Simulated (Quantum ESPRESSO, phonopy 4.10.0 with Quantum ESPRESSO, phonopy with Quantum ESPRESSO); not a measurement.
# MoS2, 1 layer: phonons by finite displacements

How does MoS2, 1 layer vibrate?

Method: DFT PBEsol+D3(BJ), plane waves, GBRV ultrasoft pseudopotentials (first level), in Quantum ESPRESSO 7.5.

## Step 1: Starting point

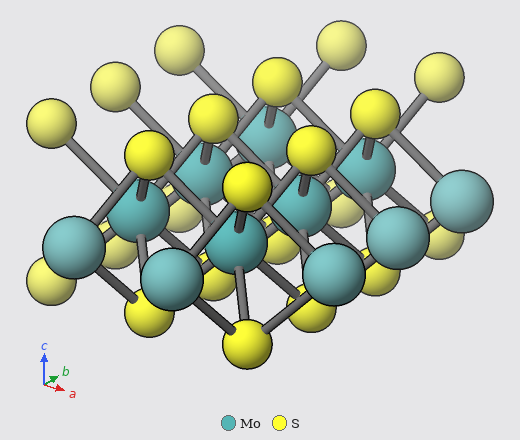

Start, viewed slightly off an axis; molybdenum teal, sulfur yellow. 2×3×1 cells are drawn. Some periodic images of atoms are drawn too.

The cell holds 3 atoms: 1 Mo and 2 S. Its edges and angles: a = 3.160 Å, b = 3.160 Å, c = 18.140 Å, α = 90.0°, β = 90.0°, γ = 120.0°. Vacuum lies along c.

Coordinates:

```
CELL_PARAMETERS angstrom
1.58000 -2.73664 0.00000
1.58000 2.73664 0.00000
0.00000 0.00000 18.14000
ATOMIC_POSITIONS crystal
Mo 0.33333 0.66667 0.50000
S 0.66667 0.33333 0.58655
S 0.66667 0.33333 0.41345
```

## Step 2: The level's own cell, Quantum ESPRESSO PBEsol+D3(BJ)

A level has its own equilibrium cell, which is sought here; levels that aren't relaxed below take the first one's cell. Plane waves with GBRV ultrasoft potentials: the basis doesn't move with the atoms and converges with the cutoff.

The input, relax.py:

```python
import os
import numpy as np
from ase.io import read, write
from ase.calculators.espresso import Espresso, EspressoProfile
from ase.constraints import FixSymmetry
from ase.optimize import BFGS
from ase.filters import FrechetCellFilter

def calculator(label):
    return Espresso(profile=EspressoProfile(command='mpirun -n 4 pw.x -nk 4', pseudo_dir=os.path.abspath('pseudo')), directory=label,
                    pseudopotentials={'Mo': 'Mo.upf', 'S': 'S.upf'}, kpts=(9, 9, 1),
                    input_data=dict(ecutwfc=54.0, ecutrho=324.0, occupations='smearing', smearing='gaussian', degauss=0.002, conv_thr=1e-10,
                                    mixing_beta=0.7, electron_maxstep=200, tprnfor=True, tstress=True, disk_io='none', vdw_corr='dft-d3', dftd3_version=4))

atoms = read('POSCAR')
atoms.set_constraint(FixSymmetry(atoms, symprec=1e-3))
atoms.calc = calculator('relax')
opt = BFGS(FrechetCellFilter(atoms, mask=[1, 1, 0, 0, 0, 1]), trajectory='relax.traj')
if not opt.run(fmax=0.002, steps=80):
    raise RuntimeError('relaxation not converged')
print('cell', atoms.cell.cellpar().round(4), 'volume per atom', round(atoms.get_volume() / len(atoms), 4))
```

The input, POSCAR:

```
Mo S 
 1.0000000000000000
     1.5800000000000001   -2.7366402759588260    0.0000000000000000
     1.5800000000000001    2.7366402759588260    0.0000000000000000
     0.0000000000000000    0.0000000000000000   18.1400000000000006
 Mo  S  
   1   2
Direct
  0.3333333333333332  0.6666666666666665  0.5000000000000000
  0.6666666666666665  0.3333333333333333  0.5865490628445424
  0.6666666666666665  0.3333333333333333  0.4134509371554576
```

Launch:

```sh
> python relax.py
```

The program printed:

```text
[clock times left out]
Step          Energy          fmax
BFGS:    0    -2552.787548        0.578481
BFGS:    1    -2552.799998        0.436837
BFGS:    2    -2552.812281        0.141862
BFGS:    3    -2552.812932        0.116975
BFGS:    4    -2552.814767        0.001645
cell [  3.1164   3.1164  18.14    90.      90.     120.    ] volume per atom 50.8569
```

Elapsed: 82 s, on 4 MPI ranks of Arm Neoverse V2, shared host; 5.4 min of CPU time.

Relaxation path:

```csv
step,energy less that of the first step (eV),largest force (eV/Å),volume (Å³)
1,0.0000,0.4238,156.87
2,-0.0125,0.2557,156.01
3,-0.0247,0.1419,153.80
4,-0.0254,0.1170,153.65
5,-0.0272,0.0016,152.57
```

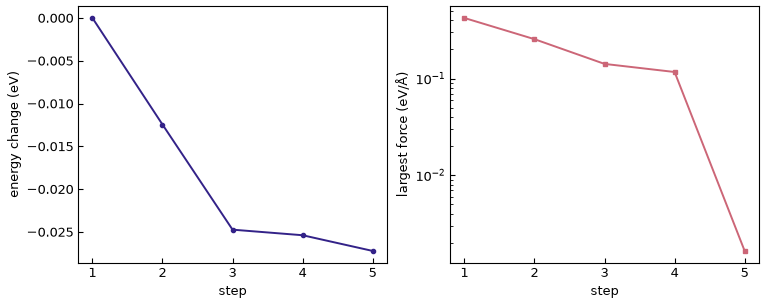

Energy and largest force along the relaxation.

| cell as run | before | after | change |
| --- | --- | --- | --- |
| a (Å) | 3.160 | 3.116 | -1.4 % |
| b (Å) | 3.160 | 3.116 | -1.4 % |

The relaxed structure:

```cif
data_structure
_symmetry_space_group_name_H-M 'P 1'
_symmetry_Int_Tables_number 1
_cell_length_a 3.1164
_cell_length_b 3.1164
_cell_length_c 18.1400
_cell_angle_alpha 90.000
_cell_angle_beta 90.000
_cell_angle_gamma 120.000
_cell_volume 152.57
loop_
_atom_site_label
_atom_site_type_symbol
_atom_site_fract_x
_atom_site_fract_y
_atom_site_fract_z
_atom_site_occupancy
Mo1 Mo 0.33333 0.66667 0.50000 1
S2 S 0.66667 0.33333 0.58615 1
S3 S 0.66667 0.33333 0.41385 1
```

Worked out from the results:

```yaml
area_per_atom: 2.804 Å²
```

The cutoff is raised for this step, since the stress converges more slowly than the forces and a low one would shrink the cell.

## Step 3: Displaced cells, Quantum ESPRESSO PBEsol+D3(BJ) (own cell)

Moving one atom of a 3×3×1 supercell by 0.02 Å and reading all forces gives a row of force constants; symmetry keeps the number of cells small.

The input, forces.py:

```python
import os
import numpy as np
from ase.io import read, write
from ase.calculators.espresso import Espresso, EspressoProfile
from glob import glob

def calculator(label):
    return Espresso(profile=EspressoProfile(command='mpirun -n 4 pw.x', pseudo_dir=os.path.abspath('pseudo')), directory=label,
                    pseudopotentials={'Mo': 'Mo.upf', 'S': 'S.upf'}, kpts=(3, 3, 1),
                    input_data=dict(ecutwfc=40.0, ecutrho=240.0, occupations='smearing', smearing='gaussian', degauss=0.002, conv_thr=1e-10,
                                    mixing_beta=0.7, electron_maxstep=200, tprnfor=True, tstress=False, disk_io='none', vdw_corr='dft-d3', dftd3_version=4))

forces = []
for name in sorted(glob('POSCAR-*')):
    atoms = read(name, format='vasp')
    atoms.calc = calculator(name.replace('POSCAR', 'disp'))
    forces.append(atoms.get_forces())
    print(name, 'energy', round(atoms.get_potential_energy(), 6), 'eV  largest force', round(float(abs(forces[-1]).max()), 5), 'eV/A', flush=True)
np.save('forces.npy', np.array(forces))
```

The input, POSCAR:

```
Mo S 
 1.0000000000000000
     1.5581943801191449   -2.6988718344346516    0.0000000000000000
     1.5581943801191449    2.6988718344346516    0.0000000000000000
     0.0000000000000000    0.0000000000000000   18.1400000000000006
 Mo  S  
   1   2
Direct
  0.3333333333333334  0.6666666666666667  0.5000000000000000
  0.6666666666666667  0.3333333333333334  0.5861482000000000
  0.6666666666666667  0.3333333333333334  0.4138518000000000
```

The input, displace.py:

```python
import phonopy
from phonopy.interface.calculator import read_crystal_structure, write_supercells_with_displacements

cell, info = read_crystal_structure('POSCAR', interface_mode='vasp')
ph = phonopy.Phonopy(cell, supercell_matrix=[3, 3, 1], primitive_matrix='P')
ph.generate_displacements(distance=0.02, is_diagonal=False)
write_supercells_with_displacements('vasp', ph.supercell, ph.supercells_with_displacements)
ph.save('phonopy_disp.yaml')
print(len(ph.supercells_with_displacements), 'displaced supercells of', len(ph.supercell), 'atoms')
```

Launch:

```sh
> python displace.py
> python forces.py
```

The program printed:

```text
POSCAR-001 energy -22975.206518 eV  largest force 0.47863 eV/A
POSCAR-002 energy -22975.206159 eV  largest force 0.58699 eV/A
POSCAR-003 energy -22975.209612 eV  largest force 0.20791 eV/A
POSCAR-004 energy -22975.209002 eV  largest force 0.30138 eV/A
POSCAR-005 energy -22975.208897 eV  largest force 0.31492 eV/A
```

It took 40 min on 4 MPI ranks; 2.6 h of CPU time.

The largest force components lie between 0.21 and 0.59 eV/Å. The forces are taken at 40 Ry, well under the cutoff of the relaxation, so they carry a larger basis error.

## Step 4: From forces to phonons, Quantum ESPRESSO PBEsol+D3(BJ) (own cell)

Forces over shifts give the constants, symmetry fills in the rest, and the drift of the forces is removed so that the acoustic modes vanish at Γ. Only wavevectors that fit the supercell are exact.

The input, phonons.py:

```python
import numpy as np
import phonopy

ph = phonopy.load('phonopy_disp.yaml', produce_fc=False, is_nac=False)
f = np.load('forces.npy')
ph.forces = f - f.mean(axis=1, keepdims=True)
ph.produce_force_constants()
ph.symmetrize_force_constants()
ph.run_mesh([3, 3, 1], is_gamma_center=True)
for q, w, x in zip(ph.mesh.qpoints, ph.mesh.weights, ph.mesh.frequencies):
    print('q', np.round(q, 4), 'weight', w, 'THz', np.round(x, 3))
ph.run_mesh([15, 15, 1], is_gamma_center=True)
ph.run_thermal_properties(temperatures=[100, 300], cutoff_frequency=0.05)
for t, F, S, C in zip(*ph.thermal_properties.thermal_properties):
    print(f'T {t:.0f} K  F {F:.3f} kJ/mol  S {S:.3f} J/K/mol  Cv {C:.3f} J/K/mol')
```

Launch:

```sh
> python phonons.py
```

The program printed:

```text
q [0. 0. 0.] weight 1 THz [-0.     0.     0.     8.669  8.669 11.726 11.726 12.283 14.34 ]
q [0.3333 0.     0.    ] weight 6 THz [ 3.937  4.214  6.529  9.205 10.218 10.738 11.38  12.337 12.513]
q [0.3333 0.3333 0.    ] weight 2 THz [ 5.481  5.653  7.159  9.865 10.244 10.259 11.527 11.755 12.013]
T 100 K  F 15.630 kJ/mol  S 13.158 J/K/mol  Cv 23.660 J/K/mol
T 300 K  F 7.939 kJ/mol  S 62.076 J/K/mol  Cv 62.183 J/K/mol
```

Numbers from this step:

| Item | Value |
| --- | --- |
| share of modes beyond 3i cm⁻¹ on the dense interpolated mesh | 0 |
| mean frequency | 298.8 cm⁻¹ |
| lowest frequency on the path | 0 cm⁻¹ |
| highest optical zone-centre mode (no LO-TO term) | 478.3 cm⁻¹ |
| lowest optical zone-centre mode | 289.2 cm⁻¹ |
| lowest mode on the q mesh (acoustic ones at the zone centre apart) | 131.3 cm⁻¹ |
| zero-point energy per atom | 55.55 meV |
| heat capacity at 300 K | 20.77 J/(mol atoms K) |
| vibrational entropy at 300 K | 20.84 J/(mol atoms K) |

No LO-TO term; unit eigenvectors of the mass-weighted matrix. Modes at Γ, with each element's share of the kinetic energy:

```
mode  frequency (cm⁻¹)  Mo %  S %
   1               0.0    60   40
   2               0.0    60   40
   3               0.0    60   40
   4             289.2     0  100
   5             289.2     0  100
   6             391.1    40   60
   7             391.1    40   60
   8             409.7     0  100
   9             478.3    40   60
```

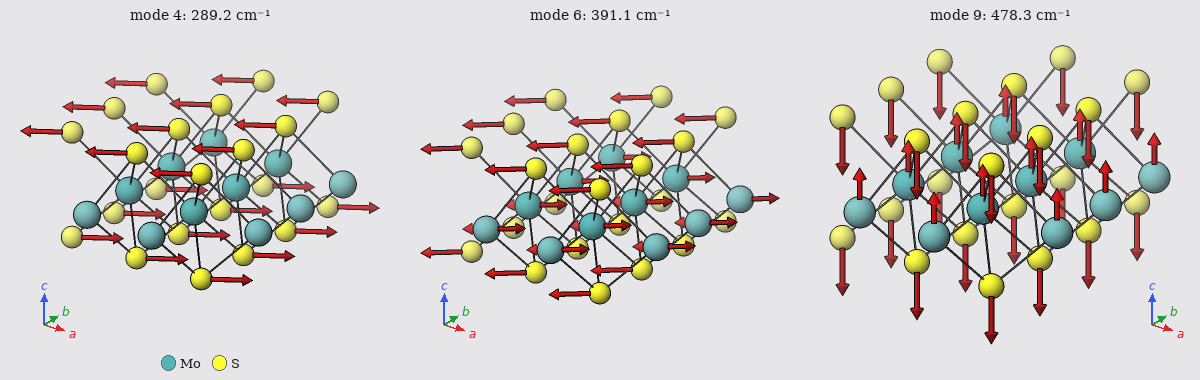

Displacement patterns of modes 4, 6 and 9 at Γ; arrows are exaggerated. 2×3×1 cells are drawn. Some periodic images of atoms are drawn too.

Frequencies (cm⁻¹) at each irreducible wavevector; negative means imaginary. Frequencies by wavevector:

| q (fractions) | star | mode 1 | mode 2 | mode 3 | mode 4 | mode 5 | mode 6 | mode 7 | mode 8 | mode 9 |
| --- | --- | --- | --- | --- | --- | --- | --- | --- | --- | --- |
| 0 0 0 | 1 | 0 | 0 | 0 | 289.2 | 289.2 | 391.1 | 391.1 | 409.7 | 478.3 |
| 0.3333 0 0 | 6 | 131.3 | 140.6 | 217.8 | 307 | 340.8 | 358.2 | 379.6 | 411.5 | 417.4 |
| 0.3333 0.3333 0 | 2 | 182.8 | 188.6 | 238.8 | 329.1 | 341.7 | 342.2 | 384.5 | 392.1 | 400.7 |

Phonopy, no LO-TO term. The phonon branches at the labelled points (cm⁻¹):

```csv
point,branch 1,branch 2,branch 3,branch 4,branch 5,branch 6,branch 7,branch 8,branch 9
Γ,0,0,0,289,289,391,391,410,478
M,163,172,238,314,337,359,374,397,414
K,183,189,239,329,342,342,384,392,401
Γ,0,0,0,289,289,391,391,410,478
```

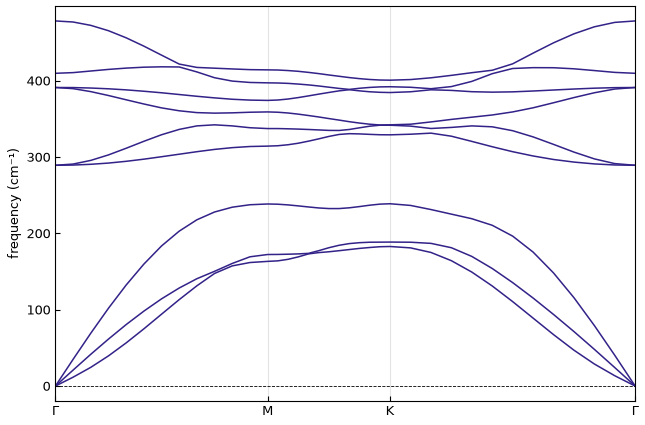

Phonon branches along the path.

The phonon density of states has structure finer than the step of the table below, so its rows give means over 25 cm⁻¹, whole bins alone (the curve runs from -10 to 503 cm⁻¹). Peaks (cm⁻¹: height): Mo 173.8: 0.0211, 231.8: 0.0212, 386.6: 0.0365, 415.6: 0.0201; S 170.6: 0.0139, 231.8: 0.0124, 338.2: 0.0707, 354.4: 0.0477, 386.6: 0.0502, 415.6: 0.0602.

Phonopy on the run's constants, 21x21x1 mesh, Gaussian sigma 3.7 cm-1. Table of phonon density of states by wavenumber; means over each step; values in 1/cm⁻¹/cell:

| wavenumber (cm⁻¹) | Mo | S |
| --- | --- | --- |
| 25 | 0.00149 | 0.00103 |
| 50 | 0.00280 | 0.00202 |
| 75 | 0.00393 | 0.00288 |
| 100 | 0.00507 | 0.00379 |
| 125 | 0.00743 | 0.00549 |
| 150 | 0.0120 | 0.00860 |
| 175 | 0.0190 | 0.0116 |
| 200 | 0.00561 | 0.00262 |
| 225 | 0.0135 | 0.00760 |
| 250 | 0.00190 | 0.00107 |
| 275 | 1.8e-7 | 8.8e-4 |
| 300 | 9.3e-5 | 0.0234 |
| 325 | 3.6e-4 | 0.0375 |
| 350 | 0.00114 | 0.0452 |
| 375 | 0.0152 | 0.0265 |
| 400 | 0.0185 | 0.0332 |
| 425 | 0.00831 | 0.0217 |
| 450 | 0.00214 | 0.00310 |
| 475 | 0.00114 | 0.00169 |

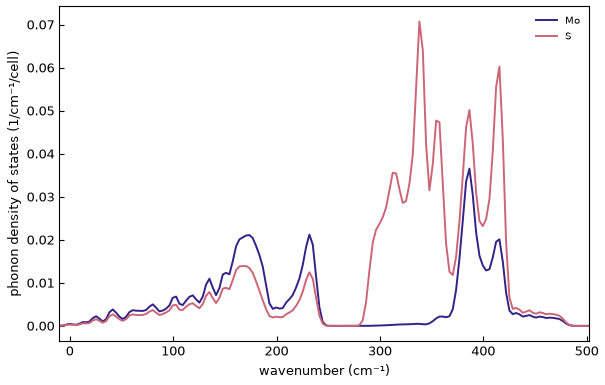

Phonon density of states, plotted against wavenumber.

Harmonic thermodynamic functions per atom, summed by phonopy over a mesh off the zone centre; melting is ignored. Thermodynamic functions:

```csv
T (K),F_vib (meV/atom),S (J/mol-atom/K),C_V (J/mol-atom/K)
0,55.55,0,0
50,55.34,1.221,2.403
100,53.92,4.495,7.924
200,44.82,13.13,16.95
300,27.08,20.84,20.77
400,2.13,27.07,22.44
500,-28.66,32.18,23.29
600,-64.3,36.48,23.78
700,-104.1,40.17,24.08
800,-147.4,43.4,24.28
900,-193.9,46.26,24.41
1000,-243.2,48.84,24.51
```

The lowest mode on the 3×3×1 mesh, acoustic ones at Γ apart, lies at 131 cm⁻¹.

## Step 5: The level's own cell, Quantum ESPRESSO PBEsol+D2

A level has its own equilibrium cell, which is sought here; levels that aren't relaxed below take the first one's cell. Plane waves with GBRV ultrasoft potentials: the basis doesn't move with the atoms and converges with the cutoff.

The potential files stay those of the level before.

This step: DFT PBEsol+D2, plane waves, GBRV ultrasoft pseudopotentials (Quantum ESPRESSO 7.5).

Changes to relax.py since step 2:

```diff
@@ -12,3 +12,3 @@
                     input_data=dict(ecutwfc=54.0, ecutrho=324.0, occupations='smearing', smearing='gaussian', degauss=0.002, conv_thr=1e-10,
-                                    mixing_beta=0.7, electron_maxstep=200, tprnfor=True, tstress=True, disk_io='none', vdw_corr='dft-d3', dftd3_version=4))
+                                    mixing_beta=0.7, electron_maxstep=200, tprnfor=True, tstress=True, disk_io='none', vdw_corr='grimme-d2'))
```

POSCAR is that of step 3.

Launch:

```sh
> python relax.py
```

The program printed:

```text
[clock times left out]
Step          Energy          fmax
BFGS:    0    -2552.664083        0.279141
BFGS:    1    -2552.666127        0.227821
BFGS:    2    -2552.670843        0.119686
BFGS:    3    -2552.671339        0.097984
BFGS:    4    -2552.671887        0.011252
BFGS:    5    -2552.671894        0.001950
cell [  3.1452   3.1452  18.14    90.      90.     120.    ] volume per atom 51.8006
```

The job ended after 97 s (4 MPI ranks).

Relaxation path:

```
step  energy less that of the first step (eV)  largest force (eV/Å)  volume (Å³)
   1                                   0.0000                0.0085       152.57
   2                                  -0.0020                0.0223       152.98
   3                                  -0.0068                0.1197       154.89
   4                                  -0.0073                0.0980       155.11
   5                                  -0.0078                0.0113       155.45
   6                                  -0.0078                0.0011       155.40
```

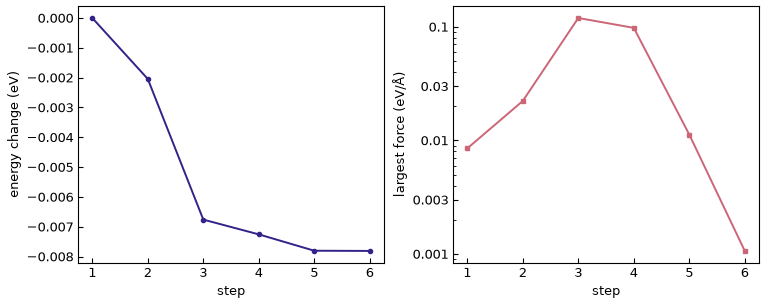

Energy and largest force along the relaxation.

```csv
cell as run,before,after,change
a (Å),3.116,3.145,+0.9 %
b (Å),3.116,3.145,+0.9 %
```

The relaxed structure:

```
CELL_PARAMETERS angstrom
1.57258 -2.72380 0.00000
1.57258 2.72380 0.00000
0.00000 0.00000 18.14000
ATOMIC_POSITIONS crystal
Mo 0.33333 0.66667 0.50000
S 0.66667 0.33333 0.58563
S 0.66667 0.33333 0.41437
```

Numbers from this step:

```yaml
area_per_atom: 2.856 Å²
```

The cutoff is raised for this step, since the stress converges more slowly than the forces and a low one would shrink the cell.

## Step 6: Forces on displaced supercells, Quantum ESPRESSO PBEsol+D2 (own cell)

Changes to forces.py since step 3:

```diff
@@ -10,3 +10,3 @@
                     input_data=dict(ecutwfc=40.0, ecutrho=240.0, occupations='smearing', smearing='gaussian', degauss=0.002, conv_thr=1e-10,
-                                    mixing_beta=0.7, electron_maxstep=200, tprnfor=True, tstress=False, disk_io='none', vdw_corr='dft-d3', dftd3_version=4))
+                                    mixing_beta=0.7, electron_maxstep=200, tprnfor=True, tstress=False, disk_io='none', vdw_corr='grimme-d2'))
```

The input, POSCAR:

```
Mo S 
 1.0000000000000000
     1.5725849944514614   -2.7237971096103513    0.0000000000000000
     1.5725849944514614    2.7237971096103513    0.0000000000000000
     0.0000000000000000    0.0000000000000000   18.1400000000000006
 Mo  S  
   1   2
Direct
  0.3333333333333333  0.6666666666666666  0.5000000000000000
  0.6666666666666666  0.3333333333333333  0.5856279000000000
  0.6666666666666666  0.3333333333333333  0.4143721000000000
```

displace.py is that of step 3.

Launch:

```sh
> python displace.py
> python forces.py
```

The program printed:

```text
POSCAR-001 energy -22973.921287 eV  largest force 0.45908 eV/A
POSCAR-002 energy -22973.92093 eV  largest force 0.56282 eV/A
POSCAR-003 energy -22973.924265 eV  largest force 0.1979 eV/A
POSCAR-004 energy -22973.923556 eV  largest force 0.29632 eV/A
POSCAR-005 energy -22973.923586 eV  largest force 0.30287 eV/A
```

Run time: 40 min. Hardware: 4 MPI ranks.

The largest force components lie between 0.20 and 0.56 eV/Å. The forces are taken at 40 Ry, well under the cutoff of the relaxation, so they carry a larger basis error.

(Part 1 of 2 ends here.)

[Host names and launcher messages were left out of these logs when they were recorded.]

[Logs are printed without paths, hosts, clocks, repeated set-up lines and the standing remarks that a program may print on its own settings, such as how far it seeks lower states.]

[Hosts, paths, dates, database ids (printed as entryN), source tags and the programs' standing remarks are cut or masked in the printed files.]
